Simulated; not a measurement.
System: Tl2GeSe4.

```xyz
7
Lattice="6.9636 0.0000 0.0000 0.0000 6.9636 0.0000 0.0000 0.0000 3.8949" Properties=species:S:1:pos:R:3 pbc="T T T"
Tl    3.4818    0.0000    1.9474
Tl    0.0000    3.4818    1.9474
Ge    0.0000    0.0000    0.0000
Se    1.7098    5.2537    0.0000
Se    1.7098    1.7098    0.0000
Se    5.2537    5.2537    0.0000
Se    5.2537    1.7098    0.0000
```

Space group P4/mmm; a cell that goes back to a database of computed crystals (as listed there, or changed since), not necessarily the ambient phase; started from the K2PdCl4-123 prototype, which need not be the ambient phase.

All numbers below come from an electronic-structure code, DFT, PBEsol, plane waves, PAW.

What can the converged valence pseudo-density and electron localisation function tell about the bonding?

Answer. Ge–Se (2.42 Å): ρ is about 0.56 e/Å³ halfway; the ELF is about 0.70 at the midpoint.
Tl–Se (3.14 Å): ρ at the midpoint is about 0.18 e/Å³; the ELF is about 0.25 at the midpoint.

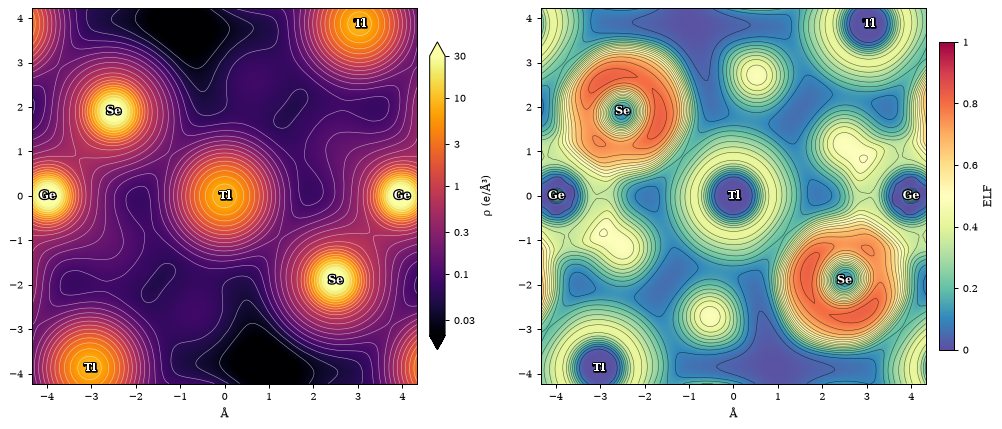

Computed valence pseudo-density and electron localisation function on the (111) plane of the conventional cell, in this order. 

In a PAW calculation such maps are meaningful between the atoms, not at the nuclei.

Cost: the PBEsol relaxation behind this (7 atoms in its input) took 34 s of wall time on 4 threads of Arm Neoverse V1, with a peak memory of 0.76 GiB. Launch command: `dft run input.yaml --threads 4 --pin off --max-ram 4608MiB --backend cpu --events-out ev --progress --plain --runs-dir out`. The host was shared, and the program was a development build.
